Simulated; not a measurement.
## CsAg3Cl4: geometry relaxation (part 1 of 2)

System: CsAg3Cl4 (Cm, 8 atoms in the cell).
Method: DFT, r2SCAN+rVV10, plane waves, PAW.

The structure was built on a prototype by a generator; it need not be a known phase. The run did not end well. The geometry comes from this level: PBEsol. Figures and captions count atoms from 1; the log counts them from 0 in places.

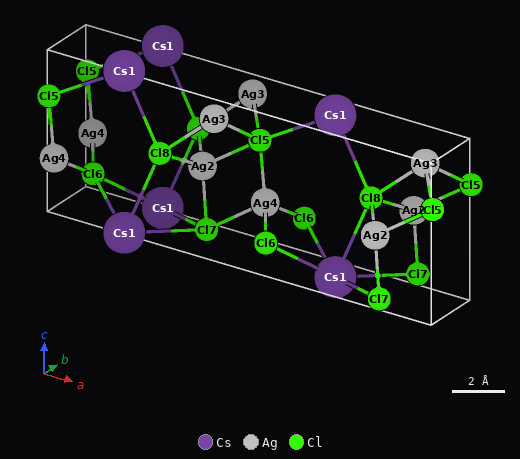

Fig. 1: The starting structure (ball-and-stick view of the cell 2 times as large as that of the calculation, set on its symmetry axes, seen slightly off an axis; atoms are numbered from 1 in the order of the input). An atom can appear more than once, as a periodic image.

Input file
```yaml
crystal:
  lattice:
    - [8.0038450681, -2.1412536307, 1.46922037]
    - [8.0038450681, 2.1412536307, 1.46922037]
    - [-2.3944848595, 0.0, 6.0389319998]
  atoms:
    - { symbol: Cs, position: [0.2004681071, 0.2004681071, 1.0097425155] }
    - { symbol: Ag, position: [0.854206119, 0.854206119, 0.4530452105] }
    - { symbol: Ag, position: [0.4344665983, 0.4344665983, 0.878810888] }
    - { symbol: Ag, position: [1.0174631024, 1.0174631024, 0.3413063277] }
    - { symbol: Cl, position: [0.003972658, 0.003972658, 0.7173630685] }
    - { symbol: Cl, position: [0.5691339328, 0.5691339328, 0.2047698953] }
    - { symbol: Cl, position: [0.8650682523, 0.8650682523, 0.0679209897] }
    - { symbol: Cl, position: [0.2931802401, 0.2931802401, 0.5649581246] }
kpoints:
  mp_grid: { grid: [6, 6, 4] }
hamiltonian:
  xc: r2scan
  dispersion: rvv10
scf:
  occupations: { method: fermi_dirac, width: 0.03 }
relax:
  f_tol: 0.01
  cell: {}
  max_steps: 120
```

Launched with:
```bash
dft run input.yaml --threads 4 --pin off --max-ram 4608MiB --backend cpu --events-out ev --progress --plain --runs-dir out
```

The program's output
```
Engine: dft, aarch64-unknown-linux-gnu
Pseudopotentials: kind: paw
Pseudopotential: Cs, paw, valence charge 9, recommended cutoff 500 eV (meta_gga), Cs.paw
Pseudopotential: Ag, paw, valence charge 19, recommended cutoff 500 eV (meta_gga), Ag.paw
Pseudopotential: Cl, paw, valence charge 7, recommended cutoff 500 eV (meta_gga), Cl.paw
Functional definition: r2SCAN+rVV10
  parameter k0 = 0.174
  parameter k1 = 0.065
  parameter a1 = 4.9479
  exchange = r2scan_x(k0 = k0, k1 = k1, a1 = a1)
  correlation = r2scan_c + rvv10(11.95, 0.0093)
Crystal: 8 atoms, lattice volume = 222.060 Å³
Basis set: ecut = 500 eV, 5633 PW (Γ), exchange–correlation on 288×288×216 points (64 copies of the dense FFT grid, shifted against one another)
Bands: 57, of which v1, the nominal top of the filled ones, is band 47 counted from 1 (46 counted from 0)
Symmetry: 2 space group operations
Space group: Cm (ITA 8), of the structure as read, at distance tolerance 6.1e-5 Å
k-points: 47 of 144 (time reversal used)
Non-local potential: Cs, projectors of the file, l = 0: 3, l = 1: 2, l = 2: 2, l = 3: 2
Non-local potential: Ag, projectors of the file, l = 0: 3, l = 1: 2, l = 2: 2, l = 3: 1
Non-local potential: Cl, projectors of the file, l = 0: 2, l = 1: 2, l = 2: 2
PAW form: soft (Blöchl's): semilocal exchange-correlation on the pseudo side does not see the compensation charge
rVV10 density: all electrons in the spheres
PAW frozen core: Cs, regenerated for the run's functional (the file was generated under x = pbe(κ = 0.804, μ = 0.2195149727645171), c = pbe(β = 0.06672455060314922))
PAW frozen core: Ag, regenerated for the run's functional (the file was generated under x = pbe(κ = 0.804, μ = 0.2195149727645171), c = pbe(β = 0.06672455060314922))
PAW frozen core: Cl, regenerated for the run's functional (the file was generated under x = pbe(κ = 0.804, μ = 0.2195149727645171), c = pbe(β = 0.06672455060314922))
PAW one-centre angular grid: Cs, 302 points (default); XC on 160 Gauss nodes
PAW one-centre angular grid: Ag, 590 points (default); XC on 160 Gauss nodes
PAW one-centre angular grid: Cl, 302 points (default); XC on 160 Gauss nodes
Initial density: superposition of atomic densities (neutral atoms: chi_scale 0, normalization atom), corrected by the library's trained network
Initial wavefunctions: pseudopotential atomic-orbital guess
Functional: x = r2scan, c = r2scan + rvv10(b = 11.95, C = 0.0093); τ floored in thin density (d = 2e-4 eV/Å³)
SCF iter   1: F=—  HF=-32829.660805 eV  |F-HF|=—  |Δ(HF+E_count)|=         —  Δρ=6.15e-3  dr2=6.34e-2  dr2_τ=2.03e-2  ethr=1.77e-3  ⟨swp⟩=8.0  Hψ=11215  notcnv=0  defer=29
preconditioner: auto → Resta (q_TF=auto, 2.364 Å⁻¹)  ε∞=4.5  [insulator: Δε(μ)=2.422 eV  Ē_g=11.085 eV  σ=0.030 eV  W_gap=1.00  n_scr=48 (ndim 8)  ℏωp=20.8 eV  f_vac=0.157  D(μ)=0.00/eV (n_scr^D=0)  ε∞_Penn≈4.5]
SCF iter   2: F=—  HF=-32829.686421 eV  |F-HF|=—  |Δ(HF+E_count)|=   2.56e-2  Δρ=3.08e-3  dr2=9.49e-3  dr2_τ=1.85e-3  ethr=6.75e-5  ⟨swp⟩=3.0  Hψ=5169  notcnv=0  defer=211
SCF iter   3: F=—  HF=-32829.687061 eV  |F-HF|=—  |Δ(HF+E_count)|=   6.40e-4  Δρ=1.07e-3  dr2=1.66e-3  dr2_τ=1.09e-4  ethr=1.01e-5  ⟨swp⟩=2.0  Hψ=4354  notcnv=0  defer=164
automatic band count: iteration 3 solves 56 bands in place of 57: the levels show a gap, and the empty bands left out lie too high to hold charge; the band table lists the bands solved (type scf.n_extra_bands for more)
SCF iter   4: F=—  HF=-32829.687204 eV  |F-HF|=—  |Δ(HF+E_count)|=   1.42e-4  Δρ=1.69e-4  dr2=1.02e-4  dr2_τ=1.01e-5  ethr=1.77e-6  ⟨swp⟩=2.0  Hψ=4086  notcnv=0  defer=164
SCF iter   5: F=—  HF=-32829.687242 eV  |F-HF|=—  |Δ(HF+E_count)|=   3.82e-5  Δρ=6.68e-5  dr2=1.80e-5  dr2_τ=5.86e-7  ethr=1.09e-7  ⟨swp⟩=2.0  Hψ=3839  notcnv=0  defer=164
SCF iter   6: F=—  HF=-32829.687366 eV  |F-HF|=—  |Δ(HF+E_count)|=   1.24e-4  Δρ=3.70e-5  dr2=3.52e-6  dr2_τ=2.01e-7  ethr=1.91e-8  ⟨swp⟩=2.0  Hψ=4254  notcnv=0  defer=164
SCF iter   7: F=—  HF=-32829.687367 eV  |F-HF|=—  |Δ(HF+E_count)|=   7.97e-7  Δρ=1.07e-5  dr2=4.50e-7  dr2_τ=1.90e-8  ethr=3.74e-9  ⟨swp⟩=2.0  Hψ=4583  notcnv=0  defer=164
SCF iter   8: F=-32829.687368 eV  HF=-32829.687368 eV  |F-HF|=3.14e-8  |Δ(HF+E_count)|=   3.52e-7  Δρ=2.98e-6  dr2=3.17e-8  dr2_τ=1.92e-9  ethr=1.06e-10  ⟨swp⟩=4.0  Hψ=8883  notcnv=0
SCF 1 converged in 8 iterations: F = -32829.687368 eV  dr2 = 3.17e-8
  greatest PAW one-centre occupation: 1.003 electrons in one spin orbital (limit 2), on the Ag atom at site 2 (counted from 0), in its partial waves of l = 1
relax step   1: F+E_penalty+E_count = -32829.68736764 eV  Δ(F+E_penalty+E_count) = +0.000e0 eV  max|allowed force component| = 2.546e-1 eV/Å  Δτ_max = 0.0000 Å  P = +0.900 GPa  Ω = 222.060 Å³  (8 SCF iters, dr2 threshold 1.00e-7 eV, accepted)
Crystal: 8 atoms, lattice volume = 224.832 Å³
Basis set: ecut = 500 eV, 5697 PW (Γ), exchange–correlation on 288×288×216 points (64 copies of the dense FFT grid, shifted against one another)
rVV10 density: all electrons in the spheres
Initial density: handed on by an earlier stage of this run
Initial wavefunctions: those handed on with the density
iter 1 solved again at ethr=2.38e-5 eV; its pass at ethr=3.10e-3 eV (dr2=2.24e-2 eV) is discarded
SCF iter   1: F=—  HF=-32829.562881 eV  |F-HF|=—  |Δ(HF+E_count)|=         —  Δρ=3.00e-3  dr2=2.23e-2  dr2_τ=4.17e-1  ethr=2.38e-5  ⟨swp⟩=2.3  Hψ=11722  notcnv=0
automatic band count: iteration 1 solves 54 bands in place of 57: the levels show a gap, and the empty bands left out lie too high to hold charge; the band table lists the bands solved (type scf.n_extra_bands for more)
preconditioner: auto → Resta (q_TF=auto, 2.359 Å⁻¹)  ε∞=5.0  [insulator: Δε(μ)=2.370 eV  Ē_g=10.306 eV  σ=0.030 eV  W_gap=1.00  n_scr=48 (ndim 8)  ℏωp=20.7 eV  f_vac=0.153  D(μ)=0.00/eV (n_scr^D=0)  ε∞_Penn≈5.0]
SCF iter   2: F=—  HF=-32829.714001 eV  |F-HF|=—  |Δ(HF+E_count)|=   1.51e-1  Δρ=1.12e-3  dr2=2.98e-3  dr2_τ=3.38e-4  ethr=2.37e-5  ⟨swp⟩=3.1  Hψ=5408  notcnv=0
SCF iter   3: F=—  HF=-32829.713566 eV  |F-HF|=—  |Δ(HF+E_count)|=   4.35e-4  Δρ=4.18e-4  dr2=3.93e-4  dr2_τ=4.09e-5  ethr=3.17e-6  ⟨swp⟩=2.0  Hψ=3779  notcnv=0
SCF iter   4: F=—  HF=-32829.713691 eV  |F-HF|=—  |Δ(HF+E_count)|=   1.25e-4  Δρ=1.27e-4  dr2=3.64e-5  dr2_τ=2.28e-6  ethr=4.18e-7  ⟨swp⟩=2.0  Hψ=3809  notcnv=0
SCF iter   5: F=—  HF=-32829.713697 eV  |F-HF|=—  |Δ(HF+E_count)|=   5.55e-6  Δρ=5.16e-5  dr2=7.88e-6  dr2_τ=5.30e-7  ethr=3.87e-8  ⟨swp⟩=2.0  Hψ=4080  notcnv=0
SCF iter   6: F=-32829.713697 eV  HF=-32829.713697 eV  |F-HF|=2.05e-8  |Δ(HF+E_count)|=   1.25e-7  Δρ=1.65e-5  dr2=7.94e-7  dr2_τ=2.68e-8  ethr=8.51e-10  ⟨swp⟩=3.1  Hψ=11150  notcnv=0
SCF 2 converged in 6 iterations: F = -32829.713697 eV  dr2 = 7.94e-7
[... from here on the iterations of each SCF are left out, up to the last one ...]
relax step   2: F+E_penalty+E_count = -32829.71369654 eV  Δ(F+E_penalty+E_count) = -2.633e-2 eV  max|allowed force component| = 9.415e-2 eV/Å  Δτ_max = 0.0717 Å  P = -0.070 GPa  Ω = 224.832 Å³  energy of the carried Pulay correction = -4.646e-4 eV  (6 SCF iters, dr2 threshold 8.00e-7 eV, accepted)
Crystal: 8 atoms, lattice volume = 224.179 Å³
Basis set: ecut = 500 eV, 5679 PW (Γ), exchange–correlation on 288×288×216 points (64 copies of the dense FFT grid, shifted against one another)
rVV10 density: all electrons in the spheres
automatic band count: iteration 1 solves 54 bands in place of 57: the levels show a gap, and the empty bands left out lie too high to hold charge; the band table lists the bands solved (type scf.n_extra_bands for more)
preconditioner: auto → Resta (q_TF=auto, 2.360 Å⁻¹)  ε∞=5.1  [insulator: Δε(μ)=2.361 eV  Ē_g=10.307 eV  σ=0.030 eV  W_gap=1.00  n_scr=50 (ndim 8)  ℏωp=20.7 eV  f_vac=0.150  D(μ)=0.00/eV (n_scr^D=0)  ε∞_Penn≈5.1]
SCF 3 converged in 6 iterations: F = -32829.718499 eV  dr2 = 1.56e-7
relax step   3: F+E_penalty+E_count = -32829.71849897 eV  Δ(F+E_penalty+E_count) = -4.802e-3 eV  max|allowed force component| = 5.178e-2 eV/Å  Δτ_max = 0.0217 Å  P = -0.074 GPa  Ω = 224.179 Å³  energy of the carried Pulay correction = -3.557e-4 eV  (6 SCF iters, dr2 threshold 5.54e-7 eV, accepted)
Crystal: 8 atoms, lattice volume = 223.226 Å³
Basis set: ecut = 500 eV, 5677 PW (Γ), exchange–correlation on 288×288×216 points (64 copies of the dense FFT grid, shifted against one another)
rVV10 density: all electrons in the spheres
automatic band count: iteration 1 solves 54 bands in place of 57: the levels show a gap, and the empty bands left out lie too high to hold charge; the band table lists the bands solved (type scf.n_extra_bands for more)
preconditioner: auto → Resta (q_TF=auto, 2.362 Å⁻¹)  ε∞=5.1  [insulator: Δε(μ)=2.360 eV  Ē_g=10.317 eV  σ=0.030 eV  W_gap=1.00  n_scr=50 (ndim 8)  ℏωp=20.8 eV  f_vac=0.148  D(μ)=0.00/eV (n_scr^D=0)  ε∞_Penn≈5.1]
SCF 4 converged in 7 iterations: F = -32829.722663 eV  dr2 = 1.81e-8
relax step   4: F+E_penalty+E_count = -32829.72266284 eV  Δ(F+E_penalty+E_count) = -4.164e-3 eV  max|allowed force component| = 4.530e-2 eV/Å  Δτ_max = 0.0448 Å  P = -0.031 GPa  Ω = 223.226 Å³  energy of the carried Pulay correction = -1.961e-4 eV  (7 SCF iters, dr2 threshold 1.68e-7 eV, accepted)
Crystal: 8 atoms, lattice volume = 222.208 Å³
Basis set: ecut = 500 eV, 5647 PW (Γ), exchange–correlation on 288×288×216 points (64 copies of the dense FFT grid, shifted against one another)
rVV10 density: all electrons in the spheres
automatic band count: iteration 1 solves 54 bands in place of 57: the levels show a gap, and the empty bands left out lie too high to hold charge; the band table lists the bands solved (type scf.n_extra_bands for more)
preconditioner: auto → Resta (q_TF=auto, 2.364 Å⁻¹)  ε∞=5.1  [insulator: Δε(μ)=2.358 eV  Ē_g=10.327 eV  σ=0.030 eV  W_gap=1.00  n_scr=50 (ndim 8)  ℏωp=20.8 eV  f_vac=0.146  D(μ)=0.00/eV (n_scr^D=0)  ε∞_Penn≈5.1]
SCF 5 converged in 7 iterations: F = -32829.727116 eV  dr2 = 9.45e-8
relax step   5: F+E_penalty+E_count = -32829.72711578 eV  Δ(F+E_penalty+E_count) = -4.453e-3 eV  max|allowed force component| = 1.452e-2 eV/Å  Δτ_max = 0.0428 Å  P = +0.004 GPa  Ω = 222.208 Å³  energy of the carried Pulay correction = -2.503e-5 eV  (7 SCF iters, dr2 threshold 1.28e-7 eV, accepted)
Crystal: 8 atoms, lattice volume = 221.329 Å³
Basis set: ecut = 500 eV, 5627 PW (Γ), exchange–correlation on 288×288×216 points (64 copies of the dense FFT grid, shifted against one another)
rVV10 density: all electrons in the spheres
automatic band count: iteration 1 solves 54 bands in place of 57: the levels show a gap, and the empty bands left out lie too high to hold charge; the band table lists the bands solved (type scf.n_extra_bands for more)
preconditioner: auto → Resta (q_TF=auto, 2.365 Å⁻¹)  ε∞=5.1  [insulator: Δε(μ)=2.356 eV  Ē_g=10.334 eV  σ=0.030 eV  W_gap=1.00  n_scr=50 (ndim 8)  ℏωp=20.9 eV  f_vac=0.144  D(μ)=0.00/eV (n_scr^D=0)  ε∞_Penn≈5.1]
SCF 6 converged in 8 iterations: F = -32829.728662 eV  dr2 = 6.27e-9
relax step   6: F+E_penalty+E_count = -32829.72866226 eV  Δ(F+E_penalty+E_count) = -1.546e-3 eV  max|allowed force component| = 9.461e-3 eV/Å  Δτ_max = 0.0389 Å  P = +0.012 GPa  Ω = 221.329 Å³  energy of the carried Pulay correction = +1.233e-4 eV  (8 SCF iters, dr2 threshold 1.32e-8 eV, accepted)
Crystal: 8 atoms, lattice volume = 221.034 Å³
Basis set: ecut = 500 eV, 5629 PW (Γ), exchange–correlation on 288×288×216 points (64 copies of the dense FFT grid, shifted against one another)
rVV10 density: all electrons in the spheres
automatic band count: iteration 1 solves 54 bands in place of 57: the levels show a gap, and the empty bands left out lie too high to hold charge; the band table lists the bands solved (type scf.n_extra_bands for more)
preconditioner: auto → Resta (q_TF=auto, 2.366 Å⁻¹)  ε∞=5.1  [insulator: Δε(μ)=2.357 eV  Ē_g=10.334 eV  σ=0.030 eV  W_gap=1.00  n_scr=50 (ndim 8)  ℏωp=20.9 eV  f_vac=0.143  D(μ)=0.00/eV (n_scr^D=0)  ε∞_Penn≈5.1]
SCF 7 converged in 8 iterations: F = -32829.729555 eV  dr2 = 3.94e-9
relax step   7: F+E_penalty+E_count = -32829.72955532 eV  Δ(F+E_penalty+E_count) = -8.931e-4 eV  max|allowed force component| = 1.320e-2 eV/Å  Δτ_max = 0.0320 Å  P = -0.009 GPa  Ω = 221.034 Å³  energy of the carried Pulay correction = +1.733e-4 eV  (8 SCF iters, dr2 threshold 1.67e-8 eV, accepted)
Crystal: 8 atoms, lattice volume = 219.981 Å³
Basis set: ecut = 500 eV, 5585 PW (Γ), exchange–correlation on 288×288×216 points (64 copies of the dense FFT grid, shifted against one another)
rVV10 density: all electrons in the spheres
automatic band count: iteration 1 solves 54 bands in place of 57: the levels show a gap, and the empty bands left out lie too high to hold charge; the band table lists the bands solved (type scf.n_extra_bands for more)
preconditioner: auto → Resta (q_TF=auto, 2.368 Å⁻¹)  ε∞=5.1  [insulator: Δε(μ)=2.344 eV  Ē_g=10.337 eV  σ=0.030 eV  W_gap=1.00  n_scr=48 (ndim 8)  ℏωp=20.9 eV  f_vac=0.142  D(μ)=0.00/eV (n_scr^D=0)  ε∞_Penn≈5.1]
SCF 8 converged in 9 iterations: F = -32829.731989 eV  dr2 = 6.01e-9
relax step   8: F+E_penalty+E_count = -32829.73198906 eV  Δ(F+E_penalty+E_count) = -2.434e-3 eV  max|allowed force component| = 4.436e-2 eV/Å  Δτ_max = 0.0924 Å  P = -0.064 GPa  Ω = 219.981 Å³  energy of the carried Pulay correction = +3.522e-4 eV  (9 SCF iters, dr2 threshold 1.09e-8 eV, accepted)
Crystal: 8 atoms, lattice volume = 218.482 Å³
Basis set: ecut = 500 eV, 5563 PW (Γ), exchange–correlation on 288×288×216 points (64 copies of the dense FFT grid, shifted against one another)
rVV10 density: all electrons in the spheres
automatic band count: iteration 1 solves 54 bands in place of 57: the levels show a gap, and the empty bands left out lie too high to hold charge; the band table lists the bands solved (type scf.n_extra_bands for more)
preconditioner: auto → Resta (q_TF=auto, 2.371 Å⁻¹)  ε∞=5.1  [insulator: Δε(μ)=2.313 eV  Ē_g=10.341 eV  σ=0.030 eV  W_gap=1.00  n_scr=48 (ndim 8)  ℏωp=21.0 eV  f_vac=0.139  D(μ)=0.00/eV (n_scr^D=0)  ε∞_Penn≈5.1]
SCF 9 converged in 8 iterations: F = -32829.735483 eV  dr2 = 3.24e-8
relax step   9: F+E_penalty+E_count = -32829.73548307 eV  Δ(F+E_penalty+E_count) = -3.494e-3 eV  max|allowed force component| = 8.352e-2 eV/Å  Δτ_max = 0.1065 Å  P = -0.155 GPa  Ω = 218.482 Å³  energy of the carried Pulay correction = +6.081e-4 eV  (8 SCF iters, dr2 threshold 1.23e-7 eV, accepted)
Crystal: 8 atoms, lattice volume = 215.384 Å³
Basis set: ecut = 500 eV, 5471 PW (Γ), exchange–correlation on 288×288×216 points (64 copies of the dense FFT grid, shifted against one another)
rVV10 density: all electrons in the spheres
automatic band count: iteration 1 solves 54 bands in place of 57: the levels show a gap, and the empty bands left out lie too high to hold charge; the band table lists the bands solved (type scf.n_extra_bands for more)
preconditioner: auto → Resta (q_TF=auto, 2.376 Å⁻¹)  ε∞=5.2  [insulator: Δε(μ)=2.155 eV  Ē_g=10.360 eV  σ=0.030 eV  W_gap=1.00  n_scr=52 (ndim 8)  ℏωp=21.2 eV  f_vac=0.133  D(μ)=0.00/eV (n_scr^D=0)  ε∞_Penn≈5.2]
SCF 10 converged in 8 iterations: F = -32829.743617 eV  dr2 = 1.26e-7
relax step  10: F+E_penalty+E_count = -32829.74361712 eV  Δ(F+E_penalty+E_count) = -8.134e-3 eV  max|allowed force component| = 8.179e-2 eV/Å  Δτ_max = 0.1902 Å  P = +0.114 GPa  Ω = 215.384 Å³  energy of the carried Pulay correction = +1.143e-3 eV  (8 SCF iters, dr2 threshold 4.36e-7 eV, accepted)
Crystal: 8 atoms, lattice volume = 216.931 Å³
Basis set: ecut = 500 eV, 5537 PW (Γ), exchange–correlation on 288×288×216 points (64 copies of the dense FFT grid, shifted against one another)
rVV10 density: all electrons in the spheres
automatic band count: iteration 1 solves 54 bands in place of 57: the levels show a gap, and the empty bands left out lie too high to hold charge; the band table lists the bands solved (type scf.n_extra_bands for more)
preconditioner: auto → Resta (q_TF=auto, 2.373 Å⁻¹)  ε∞=5.1  [insulator: Δε(μ)=2.206 eV  Ē_g=10.381 eV  σ=0.030 eV  W_gap=1.00  n_scr=50 (ndim 8)  ℏωp=21.1 eV  f_vac=0.130  D(μ)=0.00/eV (n_scr^D=0)  ε∞_Penn≈5.1]
SCF 11 converged in 8 iterations: F = -32829.670336 eV  dr2 = 2.38e-7
relax step  11: F+E_penalty+E_count = -32829.67033604 eV  Δ(F+E_penalty+E_count) = +7.328e-2 eV  max|allowed force component| = 4.709e-1 eV/Å  Δτ_max = 0.1944 Å  P = +0.554 GPa  Ω = 216.931 Å³  energy of the carried Pulay correction = +8.748e-4 eV  (8 SCF iters, dr2 threshold 4.18e-7 eV, rejected (line search))
Crystal: 8 atoms, lattice volume = 214.725 Å³
Basis set: ecut = 500 eV, 5447 PW (Γ), exchange–correlation on 288×288×216 points (64 copies of the dense FFT grid, shifted against one another)
rVV10 density: all electrons in the spheres
iter 1 solved again at ethr=4.62e-4 eV; its pass at ethr=3.10e-3 eV (dr2=4.35e-1 eV) is discarded
SCF iter   1: F=—  HF=-32829.155425 eV  |F-HF|=—  |Δ(HF+E_count)|=         —  Δρ=1.21e-2  dr2=4.39e-1  dr2_τ=9.20e0  ethr=4.62e-4  ⟨swp⟩=2.0  Hψ=13936  notcnv=0
automatic band count: iteration 1 solves 54 bands in place of 57: the levels show a gap, and the empty bands left out lie too high to hold charge; the band table lists the bands solved (type scf.n_extra_bands for more)
preconditioner: auto → Resta (q_TF=auto, 2.377 Å⁻¹)  ε∞=5.2  [insulator: Δε(μ)=2.121 eV  Ē_g=10.342 eV  σ=0.030 eV  W_gap=1.00  n_scr=52 (ndim 8)  ℏωp=21.2 eV  f_vac=0.126  D(μ)=0.00/eV (n_scr^D=0)  ε∞_Penn≈5.2]
SCF iter   2: F=—  HF=-32829.756641 eV  |F-HF|=—  |Δ(HF+E_count)|=   6.01e-1  Δρ=4.11e-3  dr2=3.60e-2  dr2_τ=7.18e-3  ethr=4.62e-4  ⟨swp⟩=3.7  Hψ=5523  notcnv=0  defer=6
SCF iter   3: F=—  HF=-32829.756253 eV  |F-HF|=—  |Δ(HF+E_count)|=   3.88e-4  Δρ=1.63e-3  dr2=4.49e-3  dr2_τ=4.84e-4  ethr=3.83e-5  ⟨swp⟩=2.4  Hψ=4258  notcnv=0  defer=12
SCF iter   4: F=—  HF=-32829.756458 eV  |F-HF|=—  |Δ(HF+E_count)|=   2.05e-4  Δρ=4.62e-4  dr2=5.86e-4  dr2_τ=2.25e-5  ethr=4.77e-6  ⟨swp⟩=2.0  Hψ=4139  notcnv=0  defer=14
SCF iter   5: F=—  HF=-32829.756498 eV  |F-HF|=—  |Δ(HF+E_count)|=   4.00e-5  Δρ=1.93e-4  dr2=9.75e-5  dr2_τ=6.63e-6  ethr=6.23e-7  ⟨swp⟩=2.0  Hψ=4052  notcnv=0  defer=14
SCF iter   6: F=—  HF=-32829.756491 eV  |F-HF|=—  |Δ(HF+E_count)|=   7.88e-6  Δρ=8.19e-5  dr2=2.19e-5  dr2_τ=7.92e-7  ethr=1.04e-7  ⟨swp⟩=2.0  Hψ=4300  notcnv=0  defer=14
SCF iter   7: F=—  HF=-32829.756497 eV  |F-HF|=—  |Δ(HF+E_count)|=   6.78e-6  Δρ=1.71e-5  dr2=1.35e-6  dr2_τ=5.24e-8  ethr=2.33e-8  ⟨swp⟩=2.0  Hψ=4129  notcnv=0  defer=14
SCF iter   8: F=—  HF=-32829.756620 eV  |F-HF|=—  |Δ(HF+E_count)|=   1.23e-4  Δρ=7.11e-6  dr2=1.40e-7  dr2_τ=8.72e-9  ethr=1.44e-9  ⟨swp⟩=2.0  Hψ=4121  notcnv=0  defer=14
SCF iter   9: F=—  HF=-32829.756620 eV  |F-HF|=—  |Δ(HF+E_count)|=   5.42e-8  Δρ=3.77e-6  dr2=2.89e-8  dr2_τ=2.04e-9  ethr=1.49e-10  ⟨swp⟩=2.0  Hψ=4582  notcnv=0  defer=14
SCF iter  10: F=—  HF=-32829.756620 eV  |F-HF|=—  |Δ(HF+E_count)|=   3.02e-9  Δρ=9.84e-7  dr2=2.53e-9  dr2_τ=1.52e-10  ethr=3.07e-11  ⟨swp⟩=2.0  Hψ=4723  notcnv=0  defer=14
SCF iter  11: F=—  HF=-32829.756620 eV  |F-HF|=—  |Δ(HF+E_count)|=  5.17e-10  Δρ=2.80e-7  dr2=3.17e-10  dr2_τ=1.44e-11  ethr=2.69e-12  ⟨swp⟩=2.0  Hψ=4176  notcnv=0  defer=14
SCF iter  12: F=-32829.756620 eV  HF=-32829.756620 eV  |F-HF|=7.28e-12  |Δ(HF+E_count)|=  5.09e-11  Δρ=8.42e-8  dr2=2.46e-11  dr2_τ=2.17e-12  ethr=1.00e-12  ⟨swp⟩=4.0  Hψ=8789  notcnv=0
SCF 12 converged in 12 iterations: F = -32829.756620 eV  dr2 = 2.46e-11
relax step  12: F+E_penalty+E_count = -32829.75662022 eV  Δ(F+E_penalty+E_count) = -1.300e-2 eV  max|allowed force component| = 6.863e-2 eV/Å  Δτ_max = 0.0972 Å  P = -0.165 GPa  Ω = 214.725 Å³  energy of the carried Pulay correction = +1.258e-3 eV  (12 SCF iters, accepted)
```

The r2SCAN+rVV10 relaxation behind this (8 atoms in its input) was stopped at its time limit after 7.6 min of wall time on 4 threads of Arm Neoverse V2, with a peak memory of 2.1 GiB. The host was shared with other jobs. The program was a development build.
